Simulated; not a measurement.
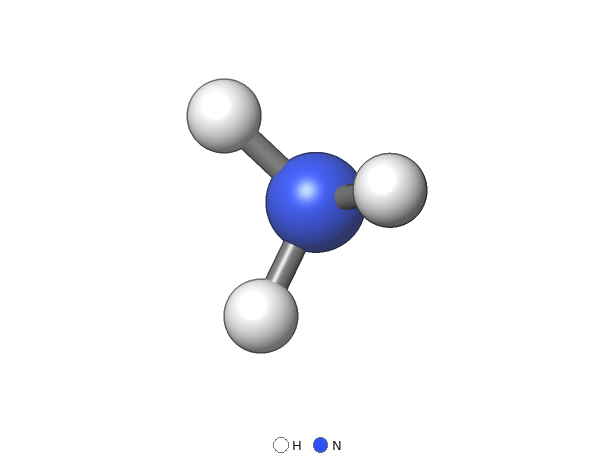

The computed structure is the end point of a PBE0-D4/def2-TZVP optimisation. Level of theory: CCSD(T)/CBS estimate, frozen core: CCSD(T) correlation extrapolated from def2-TZVPP and def2-QZVPP.

Predict the main results.

The species is NH3.
- T1 diagnostic: 0.006
